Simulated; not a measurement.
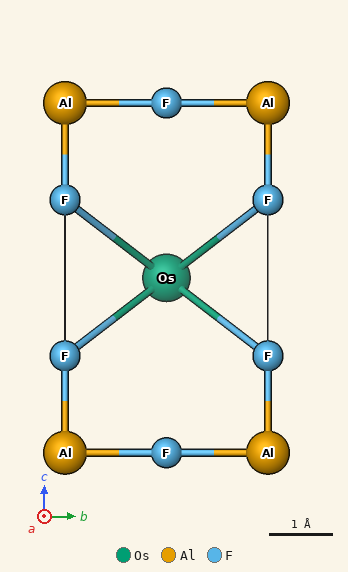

This is the input geometry for a relaxation of a crystal of AlOsF₄ (a generated structure, set up in P4/mmm). A ball-and-stick model of the cell of the calculation, seen along the a axis.

Level of theory: DFT, PAW plane waves, PBE.

Input
```yaml
crystal:
  lattice:
    - [3.248508, 0.0, 0.0]
    - [0.0, 3.248508, 0.0]
    - [0.0, 0.0, 5.599251]
  atoms:
    - { symbol: Os, position: [0.5, 0.5, 0.5] }
    - { symbol: Al, position: [0.0, 0.0, 0.0] }
    - { symbol: F, position: [0.5, 0.0, 0.0] }
    - { symbol: F, position: [0.0, 0.5, 0.0] }
    - { symbol: F, position: [0.0, 0.0, 0.277] }
    - { symbol: F, position: [0.0, 0.0, 0.723] }
  symmetry: { tolerance: 0.0003 }
kpoints:
  mp_grid: { grid: [6, 6, 3], shift: [0, 0, 0] }
magnetization:
  spin_polarized: false
scf:
  occupations: { method: fermi_dirac }
hamiltonian:
  pseudopotentials: { kind: paw }
  xc: pbe
basis:
  ecutwfc: 420
output:
  forces: true
  stress: true
  eigenvalues: true
relax:
  max_steps: 40
  cell: {}
```

Command:
```bash
dft run input.yaml --threads 1 --pin off --max-ram 2560MiB --backend cpu --events-out ev --progress --plain --runs-dir out
```

Question: Where does the relaxation end?

Answer: The largest moves relative to the cell, 0.056 Å, are those of F5 and F6. F6 goes along −c. Os and Al stay in place. The volume changes by +34.5 %, with a = b 3.249 → 3.489 Å (+7.4 %), c 5.599 → 6.528 Å (+16.6 %). Some distances before and after: Al2–F5 1.551 → 1.864 Å, Os1–F5 2.614 → 2.837 Å, Al2–F3 1.624 → 1.745 Å. The space group stays P4/mmm (No. 123). After 14 accepted moves (18 points after the start) the energy has fallen by 3.559 eV per cell of the calculation. The largest force component goes from 8.1 to under 0.0001 eV/Å. The pressure goes from 61.00 to 0.00 GPa. The SCF was repeated 4 times at an unchanged geometry on a basis and grid sized afresh for the cell, which shifted the energy by 0.275 eV per cell of the calculation at most.

The structure at the end:

```
Os Al F
1.0
     3.48903    0.00000    0.00000
     0.00000    3.48903    0.00000
     0.00000    0.00000    6.52815
Os Al F
1 1 4
Direct
  0.50000 0.50000 0.50000
  0.00000 0.00000 0.00000
  0.50000 0.00000 0.00000
  0.00000 0.50000 0.00000
  0.00000 0.00000 0.28550
  0.00000 0.00000 0.71450
```

After the run, drawn alike:

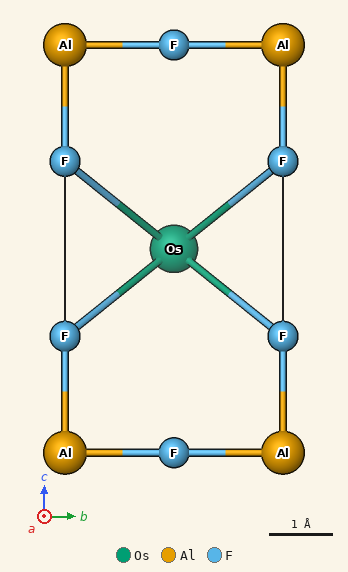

Limits of the set-up: the k-point mesh may be coarse for a cell with partly filled bands; an odd number of electrons was run without spin polarisation, which fails if the electron would localise.

The run behind this (6 atoms in its input) took 47 s of wall time on one thread of AMD EPYC 7R13 (Zen 3). The host was shared, and the program was a development build.
